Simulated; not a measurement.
# What Pb does to the states of a Ru surface

Pb on a (0001) slab of Ru, 4 metal layers, one Pb atom per 2 × 2 cell, in a hollow between three metal atoms. Computed with PBE (a plane-wave cutoff of 420 eV and 12 × 12 × 1 k-points). Curves are smoothed (Gaussian, σ = 0.15 eV).

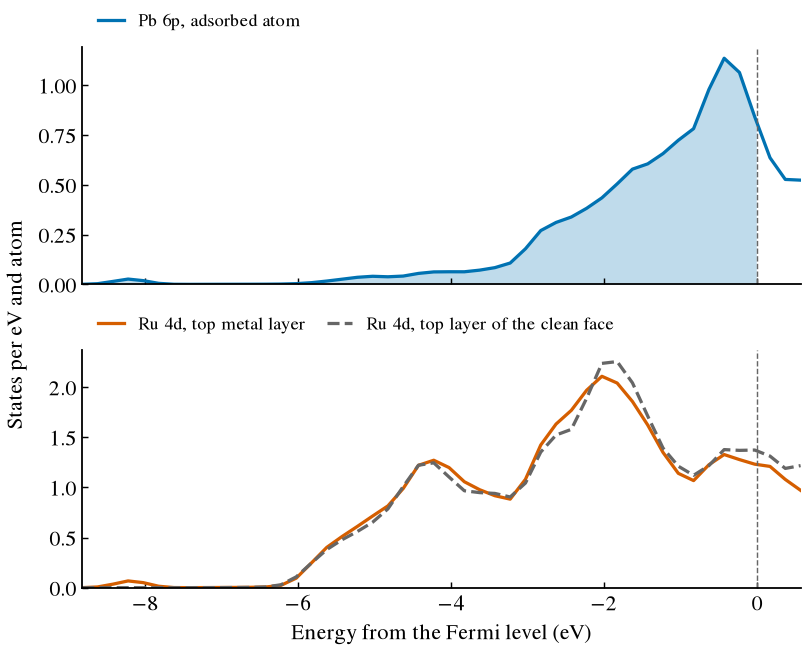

The filled Pb 6p states hold 2.1 electrons and peak at −0.4 eV. Counted from −7.4 eV up, the filled Ru 4d states of the top metal layer are centred at −2.5 eV, much as without Pb. The work function is 4.17 eV, against 5.03 eV for the clean face.

Spin–orbit coupling is left out. It splits the 6p states of Pb by over 1 eV, so the real states there look different.

Wall times of the underlying runs (PBE, cutoff 420 eV), all on 1 × NVIDIA GB200 with 8 threads of Arm Neoverse V2, shared host:

| run | formula | atoms | k-mesh | wall time |
| --- | --- | --- | --- | --- |
| relaxation of atoms and DOS | Ru | 4 | 18×18×1 | 3.8 s |
| SCF, states at listed k-points and DOS | Ru16Pb | 17 | 12×12×1 | 9.4 s |
